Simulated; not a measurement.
# HfGe2As4 bilayer, AA': dipole of the cell against applied field, fitted and tested on a withheld row

System: HfGe2As4 bilayer, AA', 8 As, 4 Ge and 2 Hf in the cell. Cell as run: a = 3.829, b = 3.829, c = 41.275 Å, angles 90.0, 90.0, 120.0°, 14 atoms. From the study “HfGe2As4 bilayer (AA') in a perpendicular field”.

Method: plane-wave DFT, r2SCAN-D4, built-in PAW; response to a field along the normal, atoms held. The program's warnings: vacuum below Fermi and xc potential rough in thin density. Semilocal functionals give gaps that are too small, and excitons are not included. Spin-orbit coupling is left out, which matters for the bands of elements this heavy. The outer anions sit over the metal atoms, one of several polytypes of such layers and not the lowest for every compound.

The table, with one value held back:

```csv
applied field (V/Å),dipole of the cell (e·Å)
-0.05,-0.0864
0,0.0000
0.05,?
0.1,0.1730
0.2,0.3471
0.3,0.5222
```

**Question.** Choose a law, fit it, and give the withheld dipole of the cell (applied field = 0.05 V/Å).

**Law.** In a weak field the induced dipole is proportional to the field, so the points should lie on a straight line whose intercept is the permanent dipole. In symbols, p = c0 + c1 F, with dipole of the cell in e·Å.

**Fit.** Least squares on 5 rows: the means are 0.11 for F and 0.19118 for the value; the sums about the means are Sxx = 0.082 and Sxy = 0.142551. So c1 = Sxy/Sxx = 1.73843 and c0 = 0.19118 − c1 × 0.11 = -4.6951e-5.

```csv
applied field (V/Å),computed,fit,computed − fit
-0.05,-0.0864,-0.08697,0.00057
0,0.0000,-0.00005,0.00005
0.1,0.1730,0.17380,-0.00080
0.2,0.3471,0.34764,-0.00054
0.3,0.5222,0.52148,0.00072
```

The slope, 1.74 e Å²/V, is the response of the cell; times 14.40 eV Å it is a polarisability volume α of 25 Å³. Over the cell's area of 12.7 Å², 4πα/A = 24.8 Å, which in a slab model is d (1 − 1/ε).

**Prediction.** At applied field = 0.05 V/Å the law predicts 0.08687 e·Å. The computed value is 0.0864 e·Å, 0.00047 below the prediction. The row lies between fitted rows, so this is an interpolation. The miss is smaller than the rms residual of the fit, 0.00059.

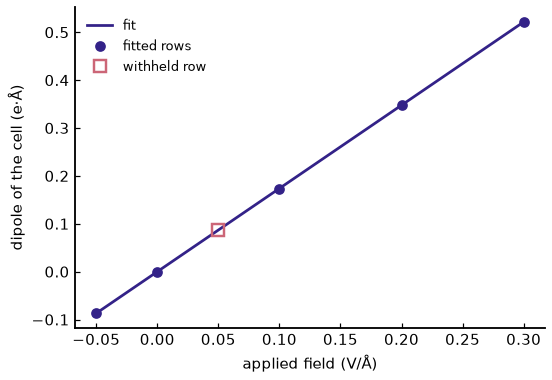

The rows, the fitted law and the withheld row.

Wall times in the study that this comes from, which may hold more runs than are used here (r2SCAN-D4, HfGe2As4, 14 atoms, k-mesh 12×12×1, cutoff 500 eV), all on 4 threads of Arm Neoverse V1, shared host:

| run | runs | wall time |
| --- | --- | --- |
| SCF, bands and DOS | 2 | 5.7 to 7 min each |
| SCF and bands | 4 | 5.1 to 5.3 min each |

[Logs are printed without paths, hosts, clocks, repeated set-up lines and the standing remarks that a program may print on its own settings, such as how far it seeks lower states.]

[Hosts, paths, dates, database ids (printed as entryN), source tags and the programs' standing remarks are cut or masked in the printed files.]

[Maps of the electrostatic potential energy from the program leave out the sawtooth potential of an applied field or a dipole correction, so their vacuum need not be flat; planar profiles and work functions include it.]
